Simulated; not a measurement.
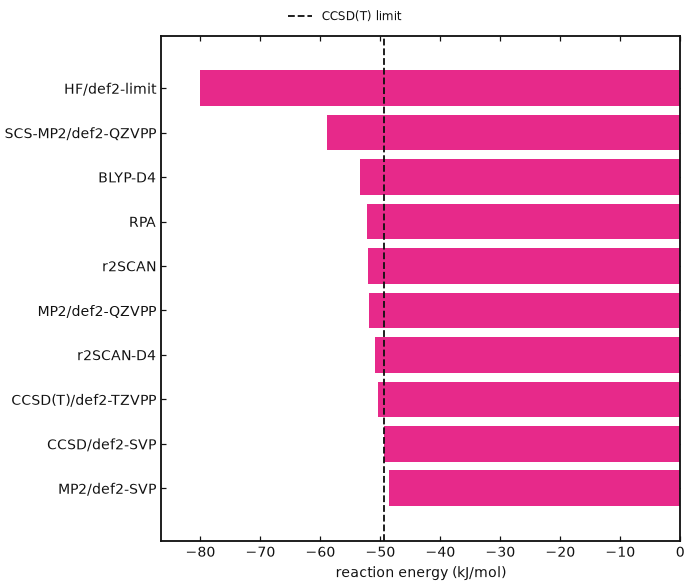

Electronic reaction energy of Ge₃SiH₁₀ ([GeH3][SiH2][GeH2][GeH3]) + CH₄O (CO) → CH₈GeOSi (CO[SiH2][GeH3]) + Ge₂H₆ ([GeH3][GeH3]) (SMILES in brackets) at several levels (functionals in def2-TZVPP unless a basis is named), isolated molecules at PBE0-D4 triple-zeta geometries, minima by their frequencies, no zero-point or thermal terms. The line is frozen-core CCSD(T) at the basis limit (MP2 extrapolated from triple and quadruple zeta, plus CCSD(T) less MP2 in a smaller set). RPA holds a correlation term that converges slowly with the basis, so part of the distance to the limit is basis error. No dispersion term is added to r2SCAN. The distance of SCS-MP2/def2-QZVPP, MP2/def2-QZVPP, CCSD(T)/def2-TZVPP, CCSD/def2-SVP and MP2/def2-SVP to the limit includes basis error.

Question: Which level comes closest to the line (CCSD(T) limit), and which misses most?

Answer: Closest CCSD/def2-SVP (−49.4 kJ/mol), against −49.4 kJ/mol; farthest HF/def2-limit (−80.1 kJ/mol).

Question: Give the values.

Answer:
| level | kJ/mol | less CCSD(T) limit |
| --- | --- | --- |
| HF/def2-limit | −80.1 | −30.7 |
| SCS-MP2/def2-QZVPP | −59.0 | −9.6 |
| BLYP-D4 | −53.5 | −4.1 |
| RPA | −52.2 | −2.8 |
| r2SCAN | −52.0 | −2.6 |
| MP2/def2-QZVPP | −51.9 | −2.5 |
| r2SCAN-D4 | −50.9 | −1.5 |
| CCSD(T)/def2-TZVPP | −50.4 | −1.0 |
| CCSD/def2-SVP | −49.4 | 0.0 |
| MP2/def2-SVP | −48.6 | 0.8 |
| CCSD(T) limit | −49.4 | 0.0 |

Caveats: no scalar relativity up to krypton; outer-core shells are correlated without core-valence functions, which makes the correlated values less sure; one conformer of each flexible molecule.
